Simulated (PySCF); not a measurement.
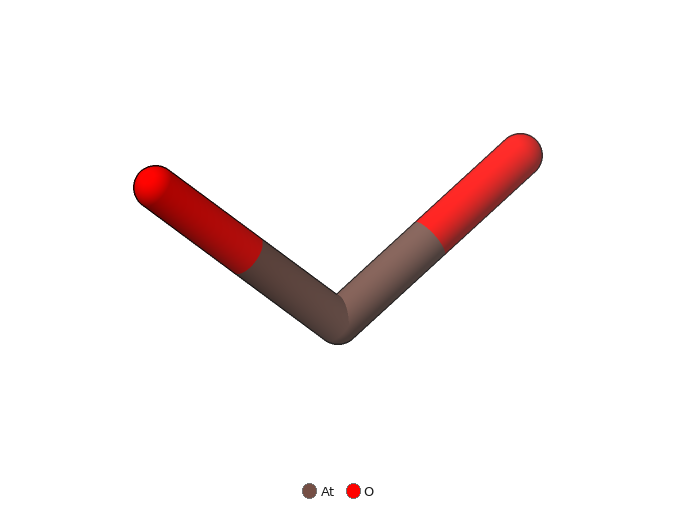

Every bond is drawn as one stick, whatever its order.

State: charge −1, singlet.

Count the atoms of each element.

Answer. AtO₂⁻, 3 atoms: 1 astatine and 2 oxygen.

Count the bonded pairs by element.

Answer. 2 At–O. Sticks follow a distance rule.

Which point group does it belong to?

Answer. C2v.

The parts below concern this one geometry. Atoms keep their numbers from picture to picture. The computed structure is the end point of a PBE0/def2-TZVPD with core potentials optimisation.

**Electronic properties**

Properties computed with RHF-based MP2, At def2-TZVPD with ECP60, O def2-TZVPD; scalar-relativistic core potentials; density fitting (PySCF 2.14.0).

What does the calculation give?

- HOMO energy (Hartree–Fock orbital): −3.49 eV
- vertical ionisation energy: 2.46 eV

**Vibrations**

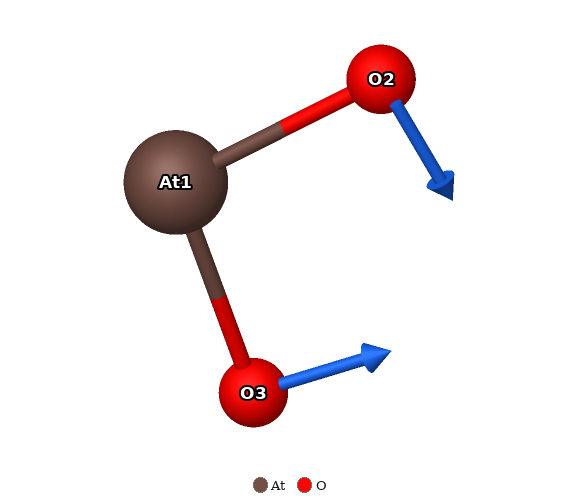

The arrows show one normal mode. Harmonic vibrations computed with RKS-based PBE0, At def2-TZVPD with ECP60, O def2-TZVPD; scalar-relativistic core potentials; density fitting (PySCF 2.14.0) at a stationary point of the same level.

What kind of motion is it?

Answer. Mostly O–At–O bending.

At what wavenumber does it lie?

Answer. 220 cm⁻¹, symmetry a1 in C2v, infrared intensity 18 km/mol; it is mode 1 of 3 counted from the lowest.

**Charges**

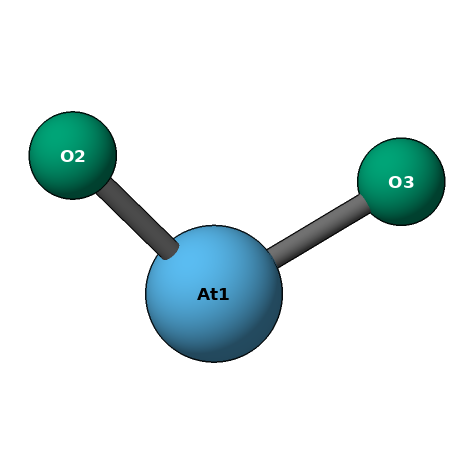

The questions are on atomic polar tensor charges. Method: RKS-based PBE0, At def2-TZVPD with ECP60, O def2-TZVPD; scalar-relativistic core potentials; density fitting (PySCF 2.14.0).

List the atomic polar tensor charges.

```json
{"atom": "At1", "value (e)": "0.57"}
{"atom": "O2", "value (e)": "−0.79"}
{"atom": "O3", "value (e)": "−0.79"}
```

For an anion this ionisation energy is the vertical detachment energy.

Of two timed runs behind this (inputs of 3 atoms), the shorter needed 7.1 s of wall time and the longer 2.2 min, on 2 threads (processor not recorded).
